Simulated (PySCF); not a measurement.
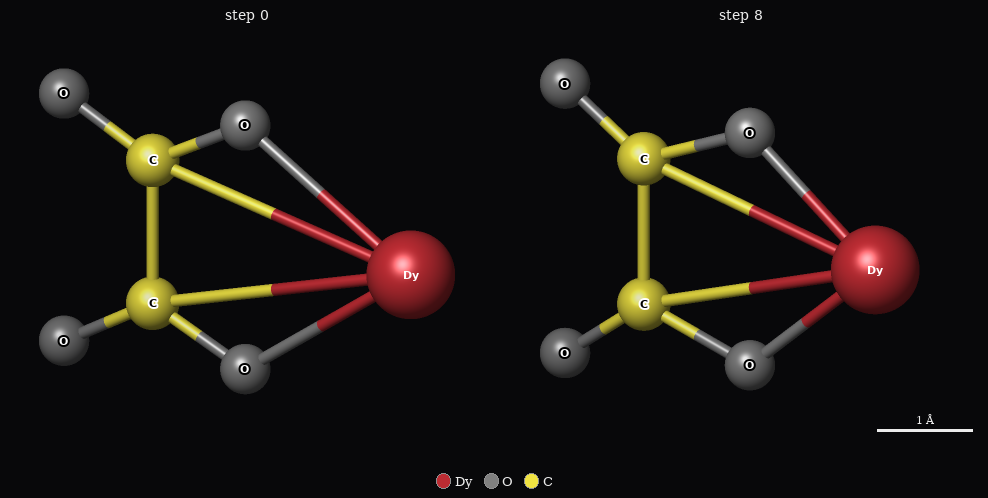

The structure of DyC2O4 (charge +1) before (left) and after (right) a relaxation, at one scale.

A ball-and-stick model, seen at a tilt.

All numbers below come from PySCF, RKS BP86, Dy lcecp-1-SVP with ECP55, O def2-SVP, C def2-SVP; non-relativistic Hamiltonian with scalar-relativistic core potentials; density fitting. (symmetry kept (C2v))

### Describe what moved and what it gained.

The energy falls by 253.5 kJ/mol in 8 geometry steps. Largest force component: 5.5 eV/Å at the start, 0.0024 eV/Å at the end. The Dy atom moves most after the best rigid fit: 0.37 Å. By element the largest moves are Dy 0.37 Å, O 0.15 Å, C 0.04 Å. Near-neighbour distances that change, for instance: Dy–O 2.448 → 2.007 Å, C–Dy 3.298 → 2.981 Å, C–O 1.275 → 1.401 Å, C–O 1.239 → 1.189 Å. Bond angles that change, for instance: O–Dy–O 65.8° → 78.4°, O–Dy–C 46.6° → 54.6°, C–C–O 117.4° → 124.7°.

Cost: the PySCF run behind this (7 atoms in its input) took 51 s (wall time) on 2 threads of Arm Neoverse V1. The host was shared with other jobs.
